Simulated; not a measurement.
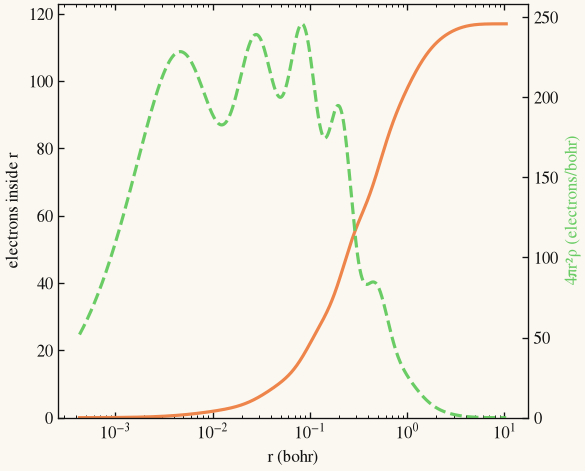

System: atomic tennessine (Ts), configuration [Rn] 5f14 6d10 7s2 7p5 (open shells shared over both j by 2j + 1). The calculation used the in-house radial solver at this level: Dirac Kohn-Sham, LDA (Slater exchange, Perdew-Wang correlation), spin-unpolarised, spherical densities, point nucleus.

The plot shows the number of electrons inside radius r (solid) and the radial density 4πr²ρ (dashed).

**What does the plot show?**

The count levels off at 117 electrons. Half of them lie within 0.321 bohr, 90 % within 1.38 bohr and 99 % within 3.55 bohr. The radial density has minima at 0.0124, 0.0498, 0.143 and 0.383 bohr, where the count stands at 2.3, 10.4, 30.3 and 63.9; these part the shells that the density resolves.

Cost: the run behind this took 0.25 s on one thread (processor not recorded).
